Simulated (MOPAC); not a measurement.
# PM7 run of C2H6S (ethanethiol)

What is the vertical ionisation energy of C2H6S (ethanethiol) at PM7? 

Program for the calculation: MOPAC 23.2.5.

1 further run of the same task is left out (set aside as unsound or not needed).

**1. The system as given**

C2H6S has 9 atoms, charge 0, and is taken as a singlet. As SMILES, `CCS`. The shape was relaxed beforehand at PM7. This is one conformer, not always the lowest.

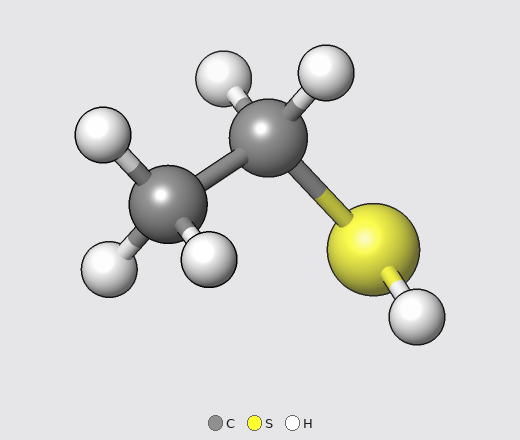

The structure, seen from a chosen angle (carbon grey, sulfur yellow, hydrogen white).

**2. Vibrational wavenumbers at PM7**

Input file calc.mop:

```
pm7 singlet force thermo aux(precision=6) threads=1
C2H6S

C -0.677399 1 0.358954 1 -0.570028 1
C 0.652708 1 -0.225718 1 -0.131935 1
S 0.545477 1 -1.126832 1 1.466979 1
H -1.463366 1 -0.405328 1 -0.650896 1
H -0.591601 1 0.826861 1 -1.561498 1
H -1.044199 1 1.134666 1 0.113394 1
H 1.021709 1 -0.963506 1 -0.872433 1
H 1.427044 1 0.559992 1 -0.061445 1
H 0.052010 1 -0.157533 1 2.246096 1
```

The run is started by

```sh
$ mopac calc.mop
```

calc.out:

```text
MOPAC v23.2.5
PM7 CALCULATION RESULTS

 *  PM7        - The PM7 Hamiltonian to be used
 *  SINGLET    - SPIN STATE DEFINED AS A SINGLET
 *  FORCE      - FORCE CALCULATION SPECIFIED
 *  THREADS=1  - MULTI-THREADING NOT USED
 *  AUX        - OUTPUT AUXILIARY INFORMATION
 *  THERMO     - THERMODYNAMIC QUANTITIES TO BE CALCULATED
pm7 singlet force thermo aux(precision=6) threads=1
 C2H6S

   ATOM   CHEMICAL          X               Y               Z
  NUMBER   SYMBOL      (ANGSTROMS)     (ANGSTROMS)     (ANGSTROMS)

     1       C         -0.67739900  *   0.35895400  *  -0.57002800  *
     2       C          0.65270800  *  -0.22571800  *  -0.13193500  *
     3       S          0.54547700  *  -1.12683200  *   1.46697900  *
[... 5 lines of this table left out ...]
     9       H          0.05201000  *  -0.15753300  *   2.24609600  *

          CARTESIAN COORDINATES

    NO.       ATOM           X           Y           Z

     1         C         -0.6774      0.3590     -0.5700
     2         C          0.6527     -0.2257     -0.1319
     3         S          0.5455     -1.1268      1.4670
[... 5 lines of this table left out ...]
     9         H          0.0520     -0.1575      2.2461

           Empirical Formula: C2 H6 S  =     9 atoms

      MOLECULAR POINT GROUP   :   C1

 SINGLET STATE CALCULATION

      RHF CALCULATION, NO. OF DOUBLY OCCUPIED LEVELS = 10

          HEAT OF FORMATION =     -11.539498 KCALS/MOLE

          CARTESIAN COORDINATE DERIVATIVES

   NUMBER  ATOM         X            Y            Z

     1       C     -0.002151     0.001003     0.000939
     2       C     -0.003939     0.002686     0.001513
     3       S      0.000444    -0.000542     0.001460
[... 5 lines of this table left out ...]
     9       H      0.000883     0.000048    -0.003342

 DIPOLE           X         Y         Z       TOTAL
 POINT-CHG.    -1.017    -0.851    -0.685     1.493
 HYBRID        -0.442    -0.345    -0.314     0.643
 SUM           -1.460    -1.197    -0.999     2.136

          GRADIENT NORM =   0.00836

          MOLECULAR WEIGHT =   62.13

          ROTATIONAL CONSTANTS IN CM(-1)

          A =    0.94211966   B =    0.17583919   C =    0.16013250

           PRINCIPAL MOMENTS OF INERTIA IN UNITS OF 10**(-40)*GRAM-CM**2

          A =       29.7125   B =      159.1952   C =      174.8099

          ORIENTATION OF MOLECULE IN FORCE CALCULATION

    NO.       ATOM         X         Y         Z

     1          C      -1.5142   -0.8918    0.0169
     2          C       0.0034   -0.8918    0.0169
     3          S       0.7182    0.8021    0.0169
[... 5 lines of this table left out ...]
     9          H       0.1371    1.2983   -1.0814

    FIRST DERIVATIVES WILL BE USED IN THE CALCULATION OF SECOND DERIVATIVES

          ESTIMATED TIME TO COMPLETE CALCULATION =        0.42 SECONDS

    FOR POINT-GROUP C1   THERE ARE   1 UNIQUE SYMMETRY FUNCTIONS.

 STEP:   1 TIME =     0.00 SECS, INTEGRAL =      0.00 TIME LEFT: 172800.00
 STEP:   2 TIME =     0.01 SECS, INTEGRAL =      0.01 TIME LEFT: 172799.99
 STEP:   3 TIME =     0.01 SECS, INTEGRAL =      0.02 TIME LEFT: 172799.98
 STEP:   4 TIME =     0.01 SECS, INTEGRAL =      0.02 TIME LEFT: 172799.98
 STEP:   5 TIME =     0.00 SECS, INTEGRAL =      0.02 TIME LEFT: 172799.98
 STEP:   6 TIME =     0.01 SECS, INTEGRAL =      0.03 TIME LEFT: 172799.97
 STEP:   7 TIME =     0.01 SECS, INTEGRAL =      0.04 TIME LEFT: 172799.96
 STEP:   8 TIME =     0.01 SECS, INTEGRAL =      0.05 TIME LEFT: 172799.95
 STEP:   9 TIME =     0.01 SECS, INTEGRAL =      0.05 TIME LEFT: 172799.95
 STEP:  10 TIME =     0.00 SECS, INTEGRAL =      0.05 TIME LEFT: 172799.95
 STEP:  11 TIME =     0.01 SECS, INTEGRAL =      0.06 TIME LEFT: 172799.94
 STEP:  12 TIME =     0.01 SECS, INTEGRAL =      0.07 TIME LEFT: 172799.93
 STEP:  13 TIME =     0.00 SECS, INTEGRAL =      0.07 TIME LEFT: 172799.93
 STEP:  14 TIME =     0.01 SECS, INTEGRAL =      0.08 TIME LEFT: 172799.92
 STEP:  15 TIME =     0.01 SECS, INTEGRAL =      0.09 TIME LEFT: 172799.91
 STEP:  16 TIME =     0.00 SECS, INTEGRAL =      0.09 TIME LEFT: 172799.91
 STEP:  17 TIME =     0.01 SECS, INTEGRAL =      0.09 TIME LEFT: 172799.91
 STEP:  18 TIME =     0.01 SECS, INTEGRAL =      0.10 TIME LEFT: 172799.90
 STEP:  19 TIME =     0.00 SECS, INTEGRAL =      0.10 TIME LEFT: 172799.90
 STEP:  20 TIME =     0.01 SECS, INTEGRAL =      0.11 TIME LEFT: 172799.89
 STEP:  21 TIME =     0.01 SECS, INTEGRAL =      0.12 TIME LEFT: 172799.88
 STEP:  22 TIME =     0.00 SECS, INTEGRAL =      0.12 TIME LEFT: 172799.88
 STEP:  23 TIME =     0.01 SECS, INTEGRAL =      0.12 TIME LEFT: 172799.88
 STEP:  24 TIME =     0.01 SECS, INTEGRAL =      0.13 TIME LEFT: 172799.87
 STEP:  25 TIME =     0.01 SECS, INTEGRAL =      0.14 TIME LEFT: 172799.86
 STEP:  26 TIME =     0.00 SECS, INTEGRAL =      0.14 TIME LEFT: 172799.86
 STEP:  27 TIME =     0.01 SECS, INTEGRAL =      0.15 TIME LEFT: 172799.85

(To convert to Hartree/Bohr^2, multiply by (10^(-21) x N x a0^2)/(4.184 x 627.51) =  0.0642)

           FORCE MATRIX IN MILLIDYNES/ANGSTROM

                  C  1       C  2       S  3       H  4       H  5       H  6
 ------------------------------------------------------------------------------
     C    1  11.367079
     C    2   3.296049  10.341156
     S    3   0.527740   1.996117   5.445631
     H    4   3.416147   0.678664   0.043112   4.200473
[... 4 lines of this table left out ...]
     H    9   0.018799   0.371550   3.702216   0.006677   0.003588   0.009355

                  H  7       H  8       H  9
 ------------------------------------------
     H    7   4.122103
     H    8   0.449299   4.137349
     H    9   0.064257   0.016976   3.763063

          HEAT OF FORMATION =     -11.539498 KCALS/MOLE
[... 35 lines left out ...]
           MASS-WEIGHTED COORDINATE ANALYSIS (NORMAL COORDINATES)
[... 35 lines left out ...]
 TRANSITION DIPOLE   0.4838         C 1 -- H 4         +23.5% (151.5%)     11.1%
[... 7 lines left out ...]
 TRANSITION DIPOLE   0.1613         C 1 -- H 4         +24.0% (280.4%)      0.4%
[... 7 lines left out ...]
 TRANSITION DIPOLE   0.0160         C 1 -- H 4         +17.3% (169.6%)      4.5%
[... 7 lines left out ...]
 TRANSITION DIPOLE   0.1928         C 1 -- C 2         +19.4% ( 84.1%)      0.9%
[... 7 lines left out ...]
 TRANSITION DIPOLE   0.2825         C 2 -- H 8         +25.2% ( 73.1%)     22.8%
[... 7 lines left out ...]
 TRANSITION DIPOLE   0.5198         C 2 -- H 7         +17.0% ( 52.1%)     15.9%
[... 7 lines left out ...]
 TRANSITION DIPOLE   0.1880         C 2 -- H 7         +19.9% ( 53.0%)      5.5%
[... 7 lines left out ...]
 TRANSITION DIPOLE   0.5949         C 1 -- H 6         +19.4% ( 55.0%)      3.0%
[... 7 lines left out ...]
 TRANSITION DIPOLE   0.3388         C 2 -- S 3         +12.3% ( 59.3%)     15.6%
[... 6 lines left out ...]
 VIBRATION         10   10A          ATOM PAIR     ENERGY CONTRIBUTION    RADIAL
 FREQUENCY          1176.28         C 2 -- H 7         +23.0% ( 56.4%)      9.0%
 TRANSITION DIPOLE   0.1579         C 2 -- H 8         +19.9% ( 52.4%)     11.1%
 TRAVEL (Ang.)       0.3326         C 1 -- H 6         +16.2% ( 47.4%)     18.2%
 REDUCED MASS        0.5183         C 1 -- H 4         +15.0% ( 45.6%)     18.3%
 EFFECTIVE MASS      3.2336         C 1 -- C 2         +12.6% ( 41.7%)      0.0%
 FORCE CONSTANT      0.4225

 VIBRATION         11   11A          ATOM PAIR     ENERGY CONTRIBUTION    RADIAL
 FREQUENCY          1256.97         C 2 -- H 8         +40.9% ( 64.4%)      1.7%
 TRANSITION DIPOLE   0.1914         C 2 -- H 7         +39.8% ( 63.5%)      1.2%
 TRAVEL (Ang.)       0.3225         C 1 -- C 2          +7.1% ( 26.7%)      0.9%
 REDUCED MASS        0.5157         C 2 -- S 3          +5.0% ( 22.5%)     99.3%
 EFFECTIVE MASS      2.1516
 FORCE CONSTANT      0.4801

 VIBRATION         12   12A          ATOM PAIR     ENERGY CONTRIBUTION    RADIAL
 FREQUENCY          1292.68         C 1 -- H 4         +49.5% ( 60.9%)      0.5%
 TRANSITION DIPOLE   0.5212         C 1 -- H 6         +33.1% ( 49.8%)      3.2%
 TRAVEL (Ang.)       0.3573         C 1 -- H 5         +12.6% ( 30.7%)     30.1%
 REDUCED MASS        0.4085         C 1 -- C 2          +4.3% ( 18.0%)      2.6%
 EFFECTIVE MASS      1.5051
 FORCE CONSTANT      0.4022

 VIBRATION         13   13A          ATOM PAIR     ENERGY CONTRIBUTION    RADIAL
 FREQUENCY          1293.65         C 1 -- H 5         +46.4% ( 57.8%)      0.2%
 TRANSITION DIPOLE   0.5142         C 1 -- H 6         +31.5% ( 47.7%)      3.0%
 TRAVEL (Ang.)       0.3726         C 1 -- H 4         +18.5% ( 36.5%)     14.7%
 REDUCED MASS        0.3755         C 1 -- C 2          +3.2% ( 15.2%)      2.1%
 EFFECTIVE MASS      1.3674
 FORCE CONSTANT      0.3702

 VIBRATION         14   14A          ATOM PAIR     ENERGY CONTRIBUTION    RADIAL
 FREQUENCY          1311.20         C 2 -- H 8         +44.5% ( 63.3%)      0.8%
 TRANSITION DIPOLE   0.3697         C 2 -- H 7         +39.9% ( 59.9%)      1.2%
 TRAVEL (Ang.)       0.3375         C 1 -- C 2          +5.4% ( 22.1%)     97.1%
 REDUCED MASS        0.4514         C 2 -- S 3          +4.7% ( 20.6%)      8.5%
 EFFECTIVE MASS      1.7161
 FORCE CONSTANT      0.4572

 VIBRATION         15   15A          ATOM PAIR     ENERGY CONTRIBUTION    RADIAL
 FREQUENCY          1399.24         C 1 -- H 5         +30.1% ( 53.4%)      1.0%
 TRANSITION DIPOLE   0.8043         C 1 -- H 6         +29.9% ( 53.1%)      1.6%
 TRAVEL (Ang.)       0.3502         C 1 -- H 4         +29.2% ( 52.5%)      1.3%
 REDUCED MASS        0.3930         C 1 -- C 2          +4.9% ( 21.5%)     96.9%
 EFFECTIVE MASS      1.9492
 FORCE CONSTANT      0.4534

 VIBRATION         16   16A          ATOM PAIR     ENERGY CONTRIBUTION    RADIAL
 FREQUENCY          2548.11         S 3 -- H 9         +99.8% (100.0%)    100.0%
 TRANSITION DIPOLE   0.6474         C 2 -- S 3          +0.1% (  3.2%)      2.1%
 TRAVEL (Ang.)       0.1647
 REDUCED MASS        0.9752
 EFFECTIVE MASS      1.3081
 FORCE CONSTANT      3.7307

 VIBRATION         17   17A          ATOM PAIR     ENERGY CONTRIBUTION    RADIAL
 FREQUENCY          2634.05         C 2 -- H 7         +45.8% ( 70.2%)     98.1%
 TRANSITION DIPOLE   0.4662         C 2 -- H 8         +41.6% ( 66.9%)     97.5%
 TRAVEL (Ang.)       0.2515         C 1 -- H 4          +5.4% ( 24.1%)     98.4%
 REDUCED MASS        0.4048         C 1 -- H 6          +5.3% ( 23.8%)     98.1%
 EFFECTIVE MASS      1.4397
 FORCE CONSTANT      1.6549

 VIBRATION         18   18A          ATOM PAIR     ENERGY CONTRIBUTION    RADIAL
 FREQUENCY          2666.81         C 1 -- H 5         +61.0% ( 80.5%)     99.4%
 TRANSITION DIPOLE   0.5500         C 1 -- H 4         +27.6% ( 54.2%)     93.1%
 TRAVEL (Ang.)       0.2325         C 1 -- H 6          +7.9% ( 29.0%)     70.7%
 REDUCED MASS        0.4677         C 2 -- H 7          +2.1% ( 15.0%)     99.5%
 EFFECTIVE MASS      1.4365
 FORCE CONSTANT      1.9599

 VIBRATION         19   19A          ATOM PAIR     ENERGY CONTRIBUTION    RADIAL
 FREQUENCY          2676.28         C 1 -- H 6         +51.7% ( 74.0%)     98.9%
 TRANSITION DIPOLE   0.8152         C 1 -- H 4         +34.0% ( 60.0%)     95.8%
 TRAVEL (Ang.)       0.2499         C 2 -- H 8          +5.6% ( 24.3%)     97.6%
 REDUCED MASS        0.4036         C 2 -- H 7          +4.4% ( 21.7%)     97.1%
 EFFECTIVE MASS      1.4707
 FORCE CONSTANT      1.7032

 VIBRATION         20   20A          ATOM PAIR     ENERGY CONTRIBUTION    RADIAL
 FREQUENCY          2715.41         C 2 -- H 8         +50.5% ( 69.9%)     97.1%
 TRANSITION DIPOLE   0.6804         C 2 -- H 7         +45.2% ( 66.1%)     96.3%
 TRAVEL (Ang.)       0.2339         C 1 -- H 5          +3.3% ( 17.9%)     98.5%
 REDUCED MASS        0.4538         C 2 -- S 3          +0.4% (  6.6%)     21.5%
 EFFECTIVE MASS      1.2366
 FORCE CONSTANT      1.9714

 VIBRATION         21   21A          ATOM PAIR     ENERGY CONTRIBUTION    RADIAL
 FREQUENCY          2778.74         C 1 -- H 6         +34.8% ( 56.7%)     95.8%
 TRANSITION DIPOLE   0.4271         C 1 -- H 4         +32.2% ( 54.5%)     95.3%
 TRAVEL (Ang.)       0.2747         C 1 -- H 5         +31.8% ( 54.1%)     95.1%
 REDUCED MASS        0.3216         C 2 -- H 8          +0.4% (  6.4%)     77.5%
 EFFECTIVE MASS      1.1458
 FORCE CONSTANT      1.4629

      SYMMETRY NUMBER FOR POINT-GROUP C1  =  1

          SYSTEM IS A GROUND STATE

 C2H6S

          MOLECULE IS NOT LINEAR

          THERE ARE 21 GENUINE VIBRATIONS IN THIS SYSTEM
          THIS THERMODYNAMICS CALCULATION IS LIMITED TO
          MOLECULES WHICH HAVE NO INTERNAL ROTATIONS

                    CALCULATED THERMODYNAMIC PROPERTIES
                                          *
   TEMP. (K)   PARTITION FUNCTION   H.O.F.    ENTHALPY  HEAT CAPACITY ENTROPY
                                   KCAL/MOL   CAL/MOLE    CAL/K/MOL  CAL/K/MOL

 298.00  VIB.     0.5008D+01                  1303.6048     9.3682     7.5759
         ROT.     0.3244D+05                   888.2803     2.9808    23.6221
         INT.     0.1624D+06                  2191.8851    12.3490    31.1979
[... 127 lines of this table left out ...]
         TOT.                       -9.564    5647.5946    21.4034    75.1660

   *: NOTE: HEATS OF FORMATION ARE RELATIVE TO THE
            ELEMENTS IN THEIR STANDARD STATE AT 298K
              (=  Standard Enthalpy of Formation).

            Hvib:  Zero-point energy is not included.
                   frequencies of less than zero cm-1 are not included.
            Hrot = (3/2)RT
            Htra = (3/2)RT + pV = (5/2)RT

            Heat capacity is Cp, not Cv

           FORCE CONSTANT IN CARTESIAN COORDINATES (Millidynes/A)

    ATOM   CHEMICAL       X               Y               Z
   NUMBER   SYMBOL  FORCE CONSTANT  FORCE CONSTANT  FORCE CONSTANT

      1       C        7.034327        6.277743        6.346126
      2       C        6.699625        4.966351        6.072666
      3       S        1.677166        3.265520        2.980121
[... 5 lines of this table left out ...]
      9       H        0.770909        0.865525        2.517949

 *                    *
 * JOB ENDED NORMALLY *
 *                    *

 TOTAL JOB TIME:             0.17 SECONDS

 == MOPAC DONE ==
```

Run time: 0.18 s. Hardware: 1 thread of Arm Neoverse N1, shared host.

(Continued in part 2 of 2.)
